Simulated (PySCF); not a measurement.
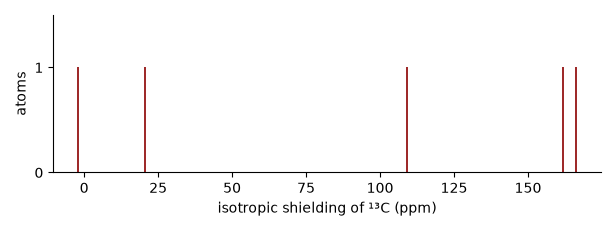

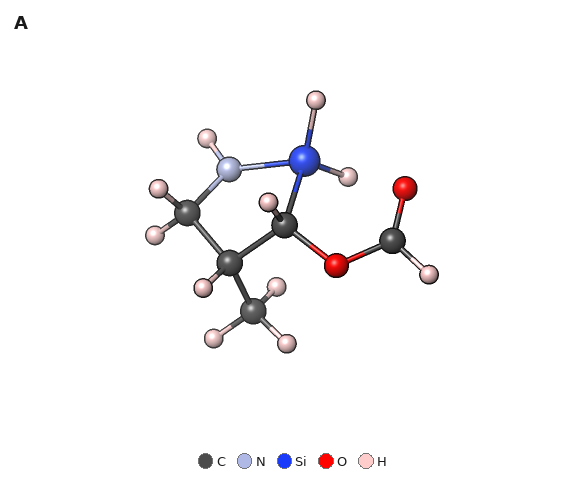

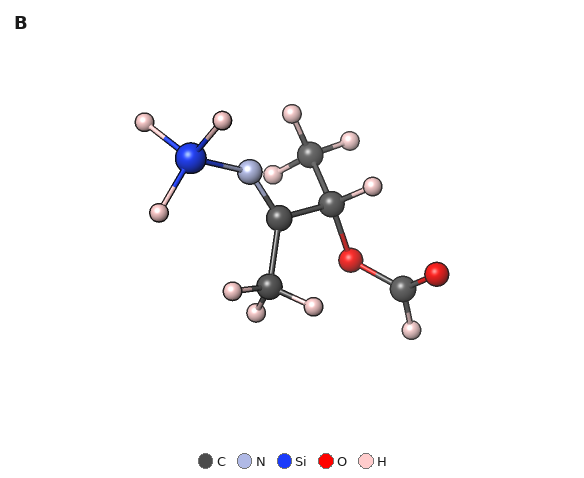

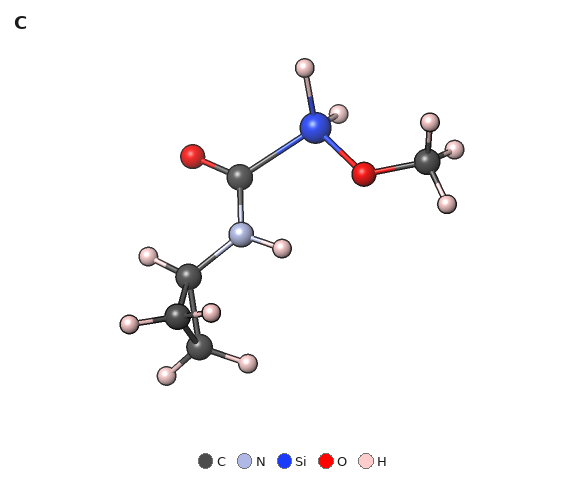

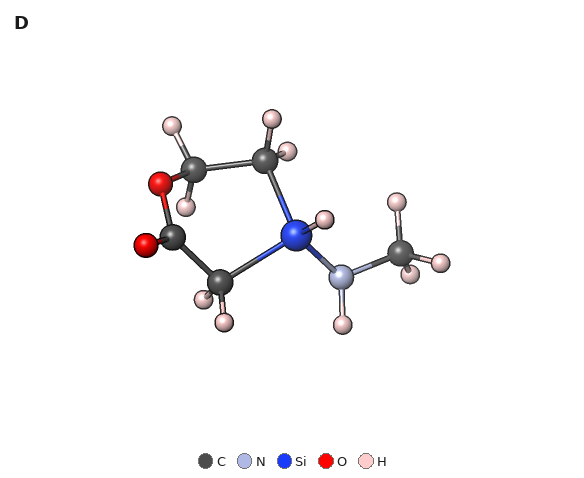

The sticks are computed shieldings of one of the molecules, for one fixed geometry (GFN2-xTB) with near-equal lines merged to their mean. Low shielding means a high chemical shift. Method: GIAO PBE0/pcSseg-1 NMR shielding, non-relativistic, gas phase (PySCF 2.14.0).

> Match the spectrum to a structure.

B, `C/C(=N\[SiH3])[C@H](C)OC=O`. Its 5 C atoms give lines at −2.1, 20.7, 109.2, 161.8, 166.2 ppm.

The geometry is semi-empirical. Around Si such bond lengths and angles can be off by a tenth of an ångström or more and by several degrees, and values that hang on the shape move with them.

Cost: 4 timed runs behind this (PBE0/pcSseg-1 NMR shielding; inputs of 20 atoms) took 36 to 45 s of wall time each, on one thread of Arm Neoverse V2. The hosts were shared, so the times are rough.
